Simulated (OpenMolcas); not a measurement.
**C2H2Cl4 (1,1,2,2-tetrachloroethane): MN15-L/ANO-RCC-VDZP (DKH2)**

Aim: the vertical singlet–triplet gap of C2H2Cl4 (1,1,2,2-tetrachloroethane) at MN15-L/ANO-RCC-VDZP (DKH2), from 2 runs. 

The calculation is run with OpenMolcas 26.06.

### 1 The molecule

C2H2Cl4: 8 atoms, total charge 0, spin state singlet. As SMILES, `ClC(Cl)C(Cl)Cl`. The coordinates come from a GFN2-xTB relaxation. This is one conformer, not always the lowest.

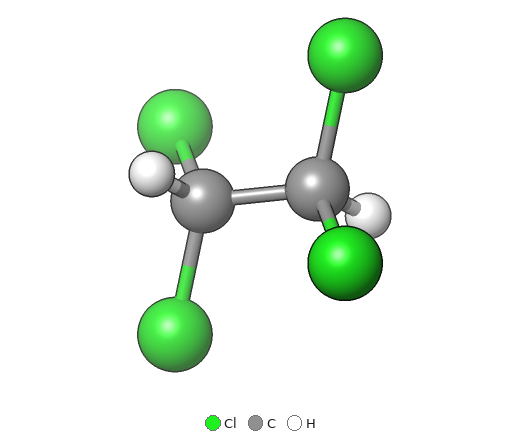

Viewed from a chosen angle; chlorine green, carbon grey, hydrogen white.

### 2 Energy and forces at MN15-L/ANO-RCC-VDZP (DKH2)

job.input

```
* C2H2Cl4 Kohn-Sham DFT

&GATEWAY
 Coord
 8
 angstrom
 Cl      -0.179820      -2.075710       0.532860
 C        0.548010      -0.503240       0.150800
 Cl       1.605730      -0.667510      -1.265210
 C       -0.548240       0.502390      -0.150580
 Cl       0.180660       2.075580      -0.534090
 Cl      -1.605100       0.668740       1.265750
 H        1.159670      -0.192970       1.001210
 H       -1.160900       0.192740      -1.000730
 Basis
 ANO-RCC-VDZP
 Group
 NoSym

&SEWARD

&SCF
 KSDFT
 2
 1.0 MGGA_X_MN15_L
 1.0 MGGA_C_MN15_L
 PrOrbitals
 0

&ALASKA
```

Command:

```bash
$ export MOLCAS_MEM=1860
$ pymolcas job.input > job.log
```

The log of the run:

```text
--- Start Module: gateway ---
[...]
--- Stop Module: gateway /rc=_RC_ALL_IS_WELL_ ---
[...]
      Basis functions          110
[...]
--- Start Module: scf ---
[...]
       Convergence after  10 Iterations
[...]
::    Total KS-DFT energy                           -1924.4343313010
[...]
      Total spin, S                                     0.0000000000
[...]
      Total electronic charge=   82.000000
      Total            charge=   -0.000000
[...]
      Dipole Moment (debye):
      Origin of the operator (angstrom)=    0.0003    0.0002   -0.0001
                   X= -2.6592E-03               Y= -5.3315E-03               Z=  2.2173E-03           Total=  6.3571E-03
      Quadrupole Moment (debye*angstrom):
[...]
--- Stop Module: scf /rc=_RC_ALL_IS_WELL_ ---
[...]
--- Start Module: alaska ---
[...]
 *              Molecular gradients               *
 **************************************************
  Irreducible representation: a
 ------------------------------------------------------------------------------------------
                              X                       Y                       Z
 ------------------------------------------------------------------------------------------
  CL1               1.06261220107839E-03    4.52470189410192E-03   -7.92029517242554E-04
  C2               -4.67020620474579E-03    8.97912054731087E-03    2.71550956000866E-03
  CL3              -2.94245019473749E-03    1.32535967207925E-03    3.16485265458510E-03
  C4                4.60312672200325E-03   -9.48318391566172E-03   -2.51003943969685E-03
  CL5              -8.27138880706180E-04   -4.10281318393046E-03    6.58155981074771E-04
  CL6               2.89421979712401E-03   -1.23742387123116E-03   -3.14794525880657E-03
  H7               -3.14386374624309E-03   -2.94963806004223E-03   -5.39985956237210E-03
  H8                3.02370030614885E-03    2.94387691741482E-03    5.31135558221063E-03
[...]
--- Stop Module: alaska /rc=_RC_ALL_IS_WELL_ ---
[...]
```

Wall time 3.1 min (1 thread of Arm Neoverse V1, shared host); peak memory 0.65 GiB.

### 3 The triplet

job.inp

```
>>> EXPORT MOLCAS_PRINT=2
&GATEWAY
Coord
8
angstrom
Cl      -0.179820      -2.075710       0.532860
C        0.548010      -0.503240       0.150800
Cl       1.605730      -0.667510      -1.265210
C       -0.548240       0.502390      -0.150580
Cl       0.180660       2.075580      -0.534090
Cl      -1.605100       0.668740       1.265750
H        1.159670      -0.192970       1.001210
H       -1.160900       0.192740      -1.000730
Basis=ANO-RCC-VDZP
Group=NoSym
&SEWARD
&SCF
UHF
Spin=3
KSDFT=2
1.0 MGGA_X_MN15_L
1.0 MGGA_C_MN15_L
PrOrbitals=0
&ALASKA
```

Command:

```bash
$ export MOLCAS_MEM=1860
$ pymolcas job.inp > job.log
```

The log of the run:

```text
--- Start Module: gateway ---
[...]
--- Stop Module: gateway /rc=_RC_ALL_IS_WELL_ ---
[...]
      Basis functions          110
[...]
--- Start Module: scf ---
[...]
       Convergence after  32 Iterations
[...]
::    Total KS-DFT energy                           -1924.1977511104
[...]
      Total spin, S                                     1.0013681052
[...]
      Total electronic charge=   82.000000
      Total            charge=   -0.000000
[...]
      Dipole Moment (debye):
      Origin of the operator (angstrom)=    0.0003    0.0002   -0.0001
                   X= -8.9269E-03               Y=  1.3608E-02               Z=  3.5745E-03           Total=  1.6662E-02
      Quadrupole Moment (debye*angstrom):
[...]
--- Stop Module: scf /rc=_RC_ALL_IS_WELL_ ---
[...]
--- Start Module: alaska ---
[...]
 *              Molecular gradients               *
 **************************************************
  Irreducible representation: a
 ------------------------------------------------------------------------------------------
                              X                       Y                       Z
 ------------------------------------------------------------------------------------------
  CL1               6.58985203666935E-02    1.50015291203122E-01   -3.80417849043804E-02
  C2                4.10676426924375E-02   -4.92080033138582E-02    2.58226694733710E-03
  CL3              -1.02675337833425E-01    1.67963233390305E-02    1.31682274744250E-01
  C4               -4.08619864413313E-02    4.70293963664750E-02   -3.71883145227547E-03
  CL5              -6.49035258713813E-02   -1.47760527268755E-01    3.76933979555041E-02
  CL6               1.01506162339575E-01   -1.67163648777624E-02   -1.30012903373530E-01
  H7               -8.84421300395122E-02   -3.90808248757866E-02   -1.18380105379685E-01
  H8                8.84106547866690E-02    3.89247094274616E-02    1.18195685462808E-01
[...]
--- Stop Module: alaska /rc=_RC_ALL_IS_WELL_ ---
[...]
```

Wall time 4.7 min (1 thread of Arm Neoverse V1, shared host); peak memory 0.65 GiB.

### 4 Outcome

Level: MN15-L/ANO-RCC-VDZP (DKH2).

| quantity | value |
| --- | --- |
| singlet: total energy | -1924.43433 Eh |
| singlet: dipole moment | 0.01 D |
| singlet: HOMO energy | -7.93 eV |
| singlet: LUMO energy | -1.18 eV |
| singlet: HOMO–LUMO gap | 6.75 eV |
| singlet: largest force on an atom | 0.557 eV/Å |
| triplet: total energy | -1924.19775 Eh |
| triplet: dipole moment | 0.02 D |
| triplet: HOMO energy (highest over α and β) | -1.65 eV |
| triplet: ⟨S²⟩ | 2.004 |
| vertical energy of the triplet above the singlet | 6.438 eV |

This program's gradients are faulty for this kind of reference, so any forces in the log (triplet) can't be trusted; the energy can. At this shape the triplet lies 6.44 eV (148 kcal/mol) above the singlet. The largest force (singlet) is 0.56 eV/Å: the shape isn't a stationary point for this species at this level. Mulliken charges (singlet) run from -0.10 on Cl5 to +0.17 on C2. Mulliken charges (triplet) run from -0.07 on Cl1 to +0.11 on C4; they depend strongly on the basis.
